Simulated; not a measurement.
The calculation's input:

```
crystal:
  periodic: [false, false, false]
  atoms:
    - {symbol: C, position_ang: [0.454248, -0.974877, -1.763119]}
    - {symbol: C, position_ang: [0.442058, -0.485647, -0.306469]}
    - {symbol: Al, position_ang: [0.237081, 1.435020, -0.012935]}
    - {symbol: F, position_ang: [0.086446, 2.444266, -1.338860]}
    - {symbol: H, position_ang: [-0.478672, -0.713233, -2.288153]}
    - {symbol: H, position_ang: [0.199117, 2.145638, 1.398336]}
    - {symbol: H, position_ang: [-0.364247, -0.986354, 0.265161]}
    - {symbol: H, position_ang: [0.571962, -2.069632, -1.830929]}
    - {symbol: H, position_ang: [1.369143, -0.794745, 0.215475]}
    - {symbol: H, position_ang: [1.277984, -0.521346, -2.337807]}
basis:
  gaussian:
    orbitals: def2-TZVPD
hamiltonian:
  xc: {name: PBE0}
output: {forces: true, orbitals: {seedname: orbitals}}
```

Command:

```sh
dft run input.yaml --threads 2 --pin off --max-ram 4350MiB --events-out events.jsonl --progress --plain --runs-dir runs
```

Geometry: B3LYP-D3(BJ)/def2-SVP.

Level of theory: isolated molecule in a Gaussian basis; Kohn-Sham density functional theory, functional PBE0.

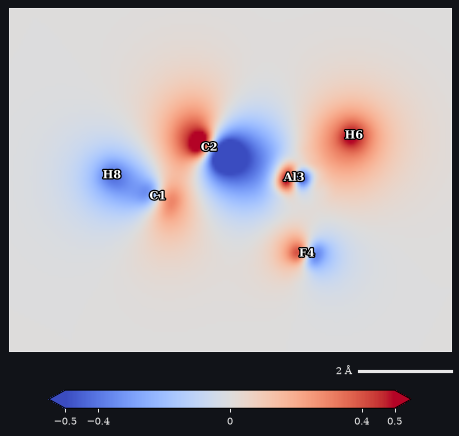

C₂H₆AlF. The HOMO on the plane of atoms C2, C1 and H8 (values in Å⁻³ᐟ²; the overall sign is arbitrary).

Question: Describe this orbital and give its energy.

Answer: By Hirshfeld shares it lies mainly on C2 (about 35 %), Al3 (about 20 %), H6 (about 15 %), C1 (about 10 %) and H8 (about 5 %). Its energy is −7.84 eV.

The run behind this (10 atoms in its input) needed 14 s of wall time on 2 threads of Intel Xeon at 2.5 GHz (Skylake/Cascade Lake). The host was shared, so the time is rough. The program was a development build.
